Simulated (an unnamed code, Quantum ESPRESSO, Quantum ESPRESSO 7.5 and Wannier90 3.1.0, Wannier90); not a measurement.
# straight Ca chain, spacing 3.63 Å: Wannier functions and conductance

Aim: a Wannier model and the conductance steps that follow from it, for this wire: straight Ca chain, spacing 3.63 Å.

Method: plane-wave DFT, LDA, GBRV ultrasoft pseudopotentials (cross-check by the unnamed code with PAW datasets), in Quantum ESPRESSO 7.5 and Wannier90 3.1.0.

## Step 1: The starting structure

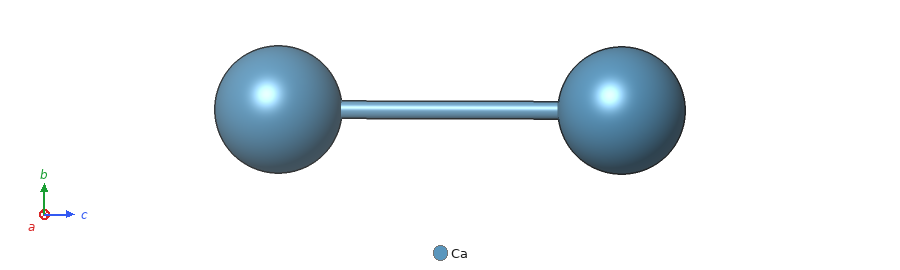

Start, viewed from the side, with the c axis across the page; calcium blue. Some periodic images of atoms are drawn too.

The cell holds 1 atom: 1 Ca. Cell: a = 8.000 Å, b = 8.000 Å, c = 3.627 Å, α = 90.0°, β = 90.0°, γ = 90.0°. Vacuum lies along a and b. The structure's axis is c.

## Step 2: Ground state

File scf.in:

```
&control
  prefix = 'scf'
  outdir = './out'
  pseudo_dir = './pseudo'
  calculation = 'scf'
  tprnfor = .true.
/
&system
  ibrav = 0
  nat = 1
  ntyp = 1
  ecutwfc = 34
  ecutrho = 170
  occupations = 'smearing'
  smearing = 'mv'
  degauss = 0.005
/
&electrons
  conv_thr = 1e-07
  mixing_beta = 0.4
  electron_maxstep = 120
  mixing_mode = 'local-TF'
/
ATOMIC_SPECIES
  Ca  40.0780  ca_lda_v1.uspp.F.UPF
CELL_PARAMETERS angstrom
  8.00000000000000 0.00000000000000 0.00000000000000
  0.00000000000000 8.00000000000000 0.00000000000000
  0.00000000000000 0.00000000000000 3.62700000000000
ATOMIC_POSITIONS crystal
  Ca  0.000000000000 0.000000000000 0.000000000000
K_POINTS automatic
  1 1 20 0 0 0
```

Started as:

```console
OMP_NUM_THREADS=1 mpirun -n 2 pw.x -nk 1 -in scf.in > scf.out
```

The program printed:

```text
Program PWSCF v.7.5 starts
[citation notice left out]

     Parallel version (MPI & OpenMP), running on       2 processor cores
     Number of MPI processes:                 2
     Threads/MPI process:                     1

     MPI processes distributed on     1 nodes
[...]
Current dimensions of program PWSCF are:
     Max number of different atomic species (ntypx) = 10
     Max number of k-points (npk) =  40000
     Max angular momentum in pseudopotentials (lmaxx) =  4
     Message from routine setup:
     using ibrav=0 with symmetry is DISCOURAGED, use correct ibrav instead

     R & G space division:  proc/nbgrp/npool/nimage =       2
     Subspace diagonalization in iterative solution of the eigenvalue problem:
     a serial algorithm will be used

     Parallelization info
     --------------------
     sticks:   dense  smooth     PW     G-vecs:    dense   smooth      PW
     Min        1546    1234    358                29324    20962    3312
     Max        1547    1235    359                29325    20963    3313
     Sum        3093    2469    717                58649    41925    6625

     Using Slab Decomposition

     bravais-lattice index     =            0
     lattice parameter (alat)  =      15.1178  a.u.
     unit-cell volume          =    1566.4774 (a.u.)^3
     number of atoms/cell      =            1
     number of atomic types    =            1
     number of electrons       =        10.00
     number of Kohn-Sham states=            9
     kinetic-energy cutoff     =      34.0000  Ry
     charge density cutoff     =     170.0000  Ry
     scf convergence threshold =      1.0E-07
     mixing beta               =       0.4000
     number of iterations used =            8  local-TF  mixing
     Exchange-correlation= SLA  PZ   NOGX NOGC
                           (   1   1   0   0   0   0   0)

     celldm(1)=  15.117809  celldm(2)=   0.000000  celldm(3)=   0.000000
     celldm(4)=   0.000000  celldm(5)=   0.000000  celldm(6)=   0.000000

     crystal axes: (cart. coord. in units of alat)
               a(1) = (   1.000000   0.000000   0.000000 )
               a(2) = (   0.000000   1.000000   0.000000 )
               a(3) = (   0.000000   0.000000   0.453375 )

     reciprocal axes: (cart. coord. in units 2 pi/alat)
               b(1) = (  1.000000  0.000000  0.000000 )
               b(2) = (  0.000000  1.000000  0.000000 )
               b(3) = (  0.000000  0.000000  2.205680 )

     PseudoPot. # 1 for Ca read from file:
     ./pseudo/ca_lda_v1.uspp.F.UPF
     Pseudo is Ultrasoft + core correction, Zval = 10.0
     Generated by new atomic code, or converted to UPF format
     Using radial grid of  845 points,  6 beta functions with:
                l(1) =   0
                l(2) =   0
                l(3) =   1
                l(4) =   1
                l(5) =   2
                l(6) =   2
     Q(r) pseudized with  8 coefficients,  rinner =    1.500   1.500   1.500
                                                       1.500   1.500

     atomic species   valence    mass     pseudopotential
     Ca               10.00    40.07800     Ca( 1.00)

     16 Sym. Ops., with inversion, found

   Cartesian axes

     site n.     atom                  positions (alat units)
         1        Ca     tau(   1) = (   0.0000000   0.0000000   0.0000000  )

     number of k points=    11  Marzari-Vanderbilt smearing, width (Ry)=  0.0050
                       cart. coord. in units 2pi/alat
        k(    1) = (   0.0000000   0.0000000   0.0000000), wk =   0.1000000
        k(    2) = (   0.0000000   0.0000000   0.1102840), wk =   0.2000000
        k(    3) = (   0.0000000   0.0000000   0.2205680), wk =   0.2000000
        k(    4) = (   0.0000000   0.0000000   0.3308519), wk =   0.2000000
        k(    5) = (   0.0000000   0.0000000   0.4411359), wk =   0.2000000
        k(    6) = (   0.0000000   0.0000000   0.5514199), wk =   0.2000000
        k(    7) = (   0.0000000   0.0000000   0.6617039), wk =   0.2000000
        k(    8) = (   0.0000000   0.0000000   0.7719879), wk =   0.2000000
        k(    9) = (   0.0000000   0.0000000   0.8822719), wk =   0.2000000
        k(   10) = (   0.0000000   0.0000000   0.9925558), wk =   0.2000000
        k(   11) = (   0.0000000   0.0000000  -1.1028398), wk =   0.1000000

     Dense  grid:    58649 G-vectors     FFT dimensions: (  64,  64,  30)

     Smooth grid:    41925 G-vectors     FFT dimensions: (  60,  60,  25)

     Estimated max dynamical RAM per process >     106.34 MB

     Estimated total dynamical RAM >     212.68 MB

     Initial potential from superposition of free atoms

     starting charge       9.9953, renormalised to      10.0000

     negative rho (up, down):  1.292E-05 0.000E+00
     Starting wfcs are   10 randomized atomic wfcs

     total cpu time spent up to now is        0.3 secs

     per-process dynamical memory:    23.3 Mb

     Self-consistent Calculation

     iteration #  1     ecut=    34.00 Ry     beta= 0.40
     Davidson diagonalization with overlap
     ethr =  1.00E-02,  avg # of iterations =  1.4

     Threshold (ethr) on eigenvalues was too large:
     Diagonalizing with lowered threshold

     Davidson diagonalization with overlap
     ethr =  4.03E-04,  avg # of iterations =  4.6

     total cpu time spent up to now is        1.2 secs

     total energy              =     -74.78394661 Ry
     estimated scf accuracy    <       0.03660011 Ry

     iteration #  2     ecut=    34.00 Ry     beta= 0.40
[...]
total energy              =     -74.77826882 Ry
     estimated scf accuracy    <       0.01749399 Ry

     iteration #  3     ecut=    34.00 Ry     beta= 0.40
[...]
total energy              =     -74.78120558 Ry
     estimated scf accuracy    <       0.00057919 Ry

     iteration #  4     ecut=    34.00 Ry     beta= 0.40
[...]
total energy              =     -74.78125566 Ry
     estimated scf accuracy    <       0.00016128 Ry

     iteration #  5     ecut=    34.00 Ry     beta= 0.40
[...]
total energy              =     -74.78127567 Ry
     estimated scf accuracy    <       0.00001304 Ry

     iteration #  6     ecut=    34.00 Ry     beta= 0.40
[...]
total energy              =     -74.78127840 Ry
     estimated scf accuracy    <       0.00000922 Ry

     iteration #  7     ecut=    34.00 Ry     beta= 0.40
[...]
total energy              =     -74.78127947 Ry
     estimated scf accuracy    <       0.00000098 Ry

     iteration #  8     ecut=    34.00 Ry     beta= 0.40
[...]
total energy              =     -74.78127970 Ry
     estimated scf accuracy    <       0.00000036 Ry

     iteration #  9     ecut=    34.00 Ry     beta= 0.40
[...]
End of self-consistent calculation

          k = 0.0000 0.0000 0.0000 (  5249 PWs)   bands (ev):

   -44.4673 -25.7117 -25.7117 -25.4715  -3.4756  -0.8865  -0.4646  -0.2889
     0.9397

          k = 0.0000 0.0000 0.1103 (  5225 PWs)   bands (ev):

   -44.4670 -25.7113 -25.7113 -25.4751  -3.4378  -0.8607  -0.4506  -0.2958
    -0.2780

          k = 0.0000 0.0000 0.2206 (  5229 PWs)   bands (ev):

   -44.4662 -25.7103 -25.7103 -25.4857  -3.3252  -0.7846  -0.4094  -0.3299
    -0.2461

          k = 0.0000 0.0000 0.3309 (  5249 PWs)   bands (ev):

   -44.4649 -25.7086 -25.7086 -25.5022  -3.1410  -0.6631  -0.3882  -0.3441
    -0.1955

          k = 0.0000 0.0000 0.4411 (  5253 PWs)   bands (ev):

   -44.4632 -25.7066 -25.7066 -25.5228  -2.8901  -0.5061  -0.4674  -0.4670
    -0.2597

          k = 0.0000 0.0000 0.5514 (  5245 PWs)   bands (ev):

   -44.4614 -25.7043 -25.7043 -25.5456  -2.5792  -0.5590  -0.5590  -0.3310
    -0.1635

[...]
the Fermi energy is    -0.8967 ev

!    total energy              =     -74.78127977 Ry
     estimated scf accuracy    <       0.00000004 Ry
     smearing contrib. (-TS)   =      -0.00037635 Ry
     internal energy E=F+TS    =     -74.78090342 Ry

     The total energy is F=E-TS. E is the sum of the following terms:
     one-electron contribution =     -84.59224284 Ry
     hartree contribution      =      39.77654135 Ry
     xc contribution           =     -11.42353865 Ry
     ewald contribution        =     -18.54166329 Ry

     convergence has been achieved in   9 iterations

     Forces acting on atoms (cartesian axes, Ry/au):

     atom    1 type  1   force =     0.00000000    0.00000000    0.00000000

     Total force =     0.000000     Total SCF correction =     0.000000

[...]
=------------------------------------------------------------------------------=
   JOB DONE.
=------------------------------------------------------------------------------=
```

It took 5.5 s on 2 MPI ranks of Arm Neoverse V2, shared host; peak memory 0.25 GiB; 11 s of CPU time.

Read from the output:

- free energy: -1017.4511 eV
- Fermi energy: -0.8967 eV

The program's own clock; routines nest. Time by routine:

```tsv
routine	wall time (s)	calls
PWSCF	4.99	1
electrons	4.53	1
c_bands	2.11	10
cegterg	1.99	110
fftw	1.81	5802
h_psi	1.76	399
vloc_psi	1.63	399
sum_band	1.28	10
newd	0.8	10
mix_rho	0.39	10
init_run	0.28	1
ffts	0.22	496
forces	0.11	1
wfcinit	0.1	1
```

The run needed 9 iterations to bring the estimated error under 1e-07 Ry.

## Step 3: Full uniform mesh without symmetry

Wannier90 needs the states on a whole uniform mesh, listed point by point, without symmetry.

File nscf.in:

```
&control
  prefix = 'nscf'
  outdir = './out'
  pseudo_dir = './pseudo'
  calculation = 'nscf'
/
&system
  ibrav = 0
  nat = 1
  ntyp = 1
  ecutwfc = 34
  ecutrho = 170
  occupations = 'smearing'
  smearing = 'mv'
  degauss = 0.005
  nosym = .true.
  noinv = .true.
  nbnd = 20
/
&electrons
  conv_thr = 1e-09
  mixing_beta = 0.4
  electron_maxstep = 120
  mixing_mode = 'local-TF'
  diago_full_acc = .true.
/
ATOMIC_SPECIES
  Ca  40.0780  ca_lda_v1.uspp.F.UPF
CELL_PARAMETERS angstrom
  8.00000000000000 0.00000000000000 0.00000000000000
  0.00000000000000 8.00000000000000 0.00000000000000
  0.00000000000000 0.00000000000000 3.62700000000000
ATOMIC_POSITIONS crystal
  Ca  0.000000000000 0.000000000000 0.000000000000
K_POINTS crystal
10
  0.0000000000 0.0000000000 0.0000000000 0.1
  0.0000000000 0.0000000000 0.1000000000 0.1
  0.0000000000 0.0000000000 0.2000000000 0.1
  0.0000000000 0.0000000000 0.3000000000 0.1
  0.0000000000 0.0000000000 0.4000000000 0.1
  0.0000000000 0.0000000000 0.5000000000 0.1
  0.0000000000 0.0000000000 0.6000000000 0.1
  0.0000000000 0.0000000000 0.7000000000 0.1
  0.0000000000 0.0000000000 0.8000000000 0.1
  0.0000000000 0.0000000000 0.9000000000 0.1
```

Started as:

```console
cp -r out/scf.save out/nscf.save
cp out/scf.xml out/nscf.xml
OMP_NUM_THREADS=1 mpirun -n 2 pw.x -nk 1 -in nscf.in > nscf.out
```

The program printed:

```text
[banner, memory and clock lines left out]
Program PWSCF v.7.5 starts
[citation notice left out]

[...]
bravais-lattice index     =            0
     lattice parameter (alat)  =      15.1178  a.u.
     unit-cell volume          =    1566.4774 (a.u.)^3
     number of atoms/cell      =            1
     number of atomic types    =            1
     number of electrons       =        10.00
     number of Kohn-Sham states=           20
     kinetic-energy cutoff     =      34.0000  Ry
     charge density cutoff     =     170.0000  Ry
     Exchange-correlation= SLA  PZ   NOGX NOGC
                           (   1   1   0   0   0   0   0)

[...]
PseudoPot. # 1 for Ca read from file:
     ./pseudo/ca_lda_v1.uspp.F.UPF
     Pseudo is Ultrasoft + core correction, Zval = 10.0
     Generated by new atomic code, or converted to UPF format
     Using radial grid of  845 points,  6 beta functions with:
                l(1) =   0
                l(2) =   0
                l(3) =   1
                l(4) =   1
                l(5) =   2
                l(6) =   2
     Q(r) pseudized with  8 coefficients,  rinner =    1.500   1.500   1.500
                                                       1.500   1.500

     atomic species   valence    mass     pseudopotential
     Ca               10.00    40.07800     Ca( 1.00)

     No symmetry found

[...]
number of k points=    10  Marzari-Vanderbilt smearing, width (Ry)=  0.0050
[...]
Dense  grid:    58649 G-vectors     FFT dimensions: (  64,  64,  30)

     Smooth grid:    41925 G-vectors     FFT dimensions: (  60,  60,  25)

     The potential is recalculated from file :
     ./out/nscf.save/charge-density

     Starting wfcs are   10 randomized atomic wfcs +   10 random wfcs

     Band Structure Calculation
     Davidson diagonalization with overlap

     ethr =  1.00E-11,  avg # of iterations = 49.0

     End of band structure calculation

          k = 0.0000 0.0000 0.0000 (  5249 PWs)   bands (ev):

   -44.4660 -25.7106 -25.7106 -25.4699  -3.4754  -0.8860  -0.4644  -0.2885
    -0.2849  -0.2849   0.9407   0.9407   1.3063   2.0869   3.4298   3.4298
     4.0177   4.1484   7.2152   7.2152

          k = 0.0000 0.0000 0.2206 (  5229 PWs)   bands (ev):

   -44.4648 -25.7092 -25.7092 -25.4842  -3.3249  -0.7840  -0.4091  -0.3298
    -0.3298  -0.2456   0.9944   0.9944   1.3894   2.1617   3.5656   3.5656
     4.0872   4.2500   7.0632   7.3727

[...]
the Fermi energy is    -0.8779 ev
     (compare with:    -0.8967 eV, computed in scf)

[...]
```

It took 6 s on 2 MPI ranks; peak memory 0.12 GiB; 12 s of CPU time.

This step gave:

* Fermi energy: -0.8779 eV

The program's own clock; routines nest. Time by routine:

```tsv
routine	wall time (s)	calls
PWSCF	5.41	1
electrons	5.16	1
c_bands	5.16	1
cegterg	4.97	29
h_psi	3.66	529
vloc_psi	3.43	529
fftw	3.14	9868
cdiaghg	0.18	500
init_run	0.17	1
h_psi:calbec	0.11	529
calbec	0.11	529
s_psi	0.1	529
add_vuspsi	0.1	529
newd	0.08	1
```

(Part 1 of 5 ends here.)

[Logs are printed without paths, hosts, clocks, repeated set-up lines and the standing remarks that a program may print on its own settings, such as how far it seeks lower states.]

[Hosts, paths, dates, database ids (printed as entryN), source tags and the programs' standing remarks are cut or masked in the printed files.]

[Maps of the electrostatic potential energy from the unnamed code leave out the sawtooth potential of an applied field or a dipole correction, so their vacuum need not be flat; planar profiles and work functions include it.]
